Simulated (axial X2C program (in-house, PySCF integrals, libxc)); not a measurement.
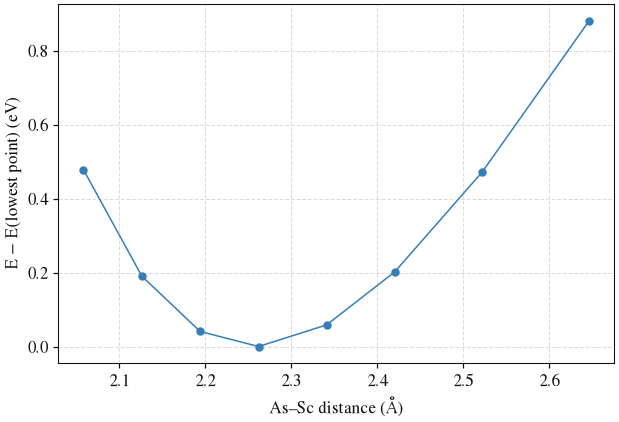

Energy at 8 bond lengths, for one set of occupations held fixed; the line joins the points. A polynomial of degree 6 through 8 points gives rₑ = 2.258 Å, ωₑ = 424.9 cm⁻¹, ωₑxₑ = 0.95 cm⁻¹ and Bₑ = 0.1177 cm⁻¹. The minimum lies 2.36 eV below As + Sc, each computed as one determinant at the same level.

**Relativistic diatomic calculation, with input and output: AsSc**

System: AsSc, single determinant with Ω = 0.
Method: PBE0, two-component X2C with atomic mean-field Coulomb and Gaunt terms, As dyall-cv3z, Sc dyall-cv3z (cores contracted) (axial X2C program (in-house, PySCF integrals, libxc)).

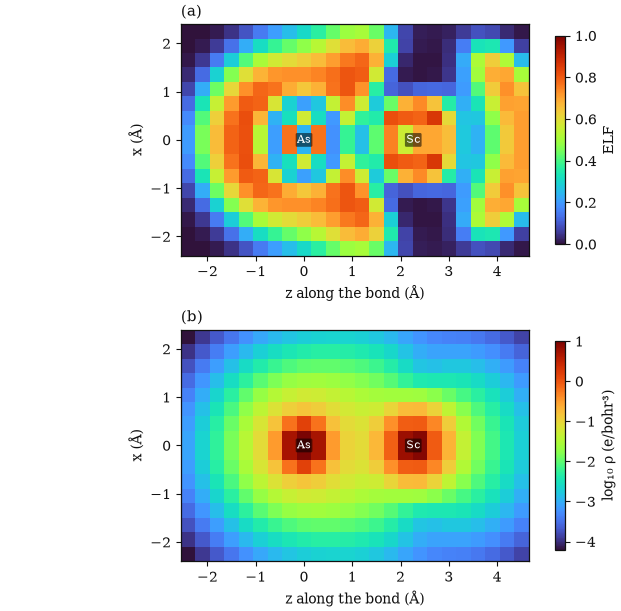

(a) electron localisation function; (b) electron density on a logarithmic scale, in a plane that holds the axis, at 2.26 Å, on points 0.3 Å apart (one half computed, the other mirrored); the structure near the nuclei is finer than these points.

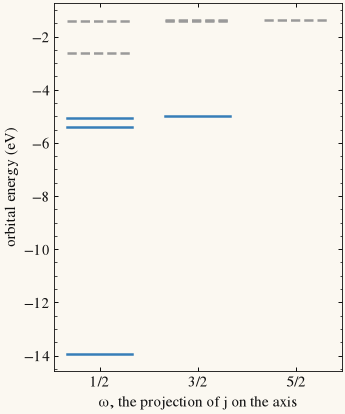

Orbital energies near the frontier at 2.26 Å, filled (solid) and empty (dashed); the Kramers partners at −ω are degenerate and not drawn. The highest filled spinor (3/2; 48 % As p, 40 % Sc d) lies at −4.98 eV, the lowest empty one (1/2; 50 % Sc s, 20 % Sc d) at −2.61 eV.

Input and output of the run follow.

**The input**
```
{"zs": [33, 21], "q": 0, "bas": ["dyall-cv3z", "dyall-cv3z"], "levels": ["PBE0", "HF", "PBE"], "cc": true, "r0": 2.69, "thr": -1.0, "nmax": 90, "npts": 10, "nst": 2, "ntry": 6}
```

The line is the task of a batch: nuclear charges, charge, bases, the levels to run, a first guess of the distance and further settings. This report covers PBE0 with spin-orbit coupling. The log is that of the reference distance 2.262 Å, started from orbitals converged before.

Launched within a batch (the task file carries these settings):
```bash
python <driver script> task.json out
```

**Log**
```
two-component X2C + atomic mean field  PBE0
basis functions 234  fitting functions 1275  grid points 5802
iter        total energy     max residual
   1      -3023.708785105     6.55e-05
   2      -3023.708785106     1.52e-05
converged
one-electron -4516.66412530  Coulomb 1455.02407095  exact exchange -30.22545107  xc functional -92.99734913  nuclear repulsion 162.12193067  atomic mean-field constant -0.96786122
```

**The points of the curve**

```tsv
R (Å)	E (hartree)	dipole (D; origin at the first atom, positive when the second is positive)	highest filled (eV)	lowest empty (eV)
2.058	−3023.691222	6.21	−5.11	−2.43
2.126	−3023.701798	6.46	−5.18	−2.49
2.194	−3023.707289	6.66	−5.08	−2.55
2.262	−3023.708785	6.82	−4.98	−2.61
2.341	−3023.706636	6.96	−4.89	−2.68
2.420	−3023.701376	7.07	−4.81	−2.74
2.522	−3023.691448	7.14	−4.73	−2.83
2.647	−3023.676420	7.12	−4.67	−2.92
```

**Results in brief**

| quantity | value |
| --- | --- |
| outcome | converged |
| bond length rₑ | 2.258 Å |
| ωₑ | 424.9 cm⁻¹ |
| energy at the minimum | −3023.70879 hartree |
| depth below the fragments | 2.36 eV |
| hardware | 1 thread of Arm Neoverse V1, 24 GiB of memory available, shared host |
| wall time | 14 s |
| peak memory | 0.62 GiB |

**Notes**

To bear in mind: 8 of the 10 points asked for were kept.
